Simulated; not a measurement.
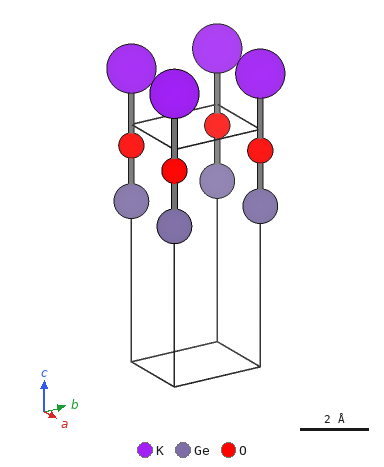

The crystal in a ball-and-stick representation, seen slightly off an axis. The wireframe shows the conventional unit cell. Finite groups of bonded atoms are drawn whole. Cell: a = 3.91 Å, b = 3.91 Å, c = 7.22 Å, α = 90.00°, β = 90.00°, γ = 120.00°.

Provenance: a random cell made by a generator, so it need not be a real form of the compound. Earlier steps of the study may have refined or changed the cell and positions. A calculation with the program used it as input.

### What structure is drawn here?

The solid is KGeO. The structure has P6mm (No. 183) symmetry and a primitive hexagonal lattice. The cell has 3 atoms, namely 1 K, 1 Ge, 1 O. Each K has one O at about 2.3 Å. Ge bonds to one O at about 1.7 Å. O is linked to one K and one Ge in a nearly linear arrangement (about 2.3 Å to K, 1.7 Å to Ge). The bonds build separate KGeO groups.

Electronic-structure method: DFT PBE, scalar-relativistic, plane waves, PAW. Parameters: E_cut = 420 eV, a 12×12×8 mesh of k-points, Gaussian smearing of 0.1 eV, no spin polarisation.

### Does it come out as a metal, or with a gap?

A metal: bands cross the Fermi level.

### What does a Bader analysis give?

K +0.74 e; Ge +0.44 e; O -1.18 e.

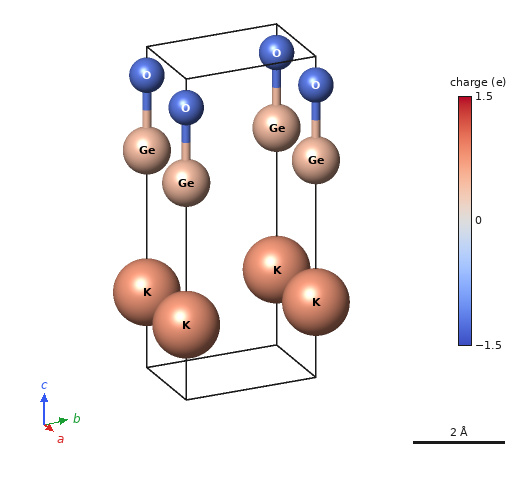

The atoms coloured by those charges. The run's cell of 3 atoms is drawn.

### Has the structure come to rest?

Yes. All forces vanish to within 0.01 eV/Å. The pressure is 0.0 GPa, close to zero.

Run time: the PBE single point behind this (3 atoms in its input) took 2.6 min of wall time on one thread of AMD EPYC 7R43 (Zen 3), with a peak memory of 0.56 GiB. The command was `dft run input.yaml --threads 1 --pin off --max-ram 2048MiB --backend cpu --events-out ev --progress --plain --runs-dir out`. The host was shared, and the program was a development build.
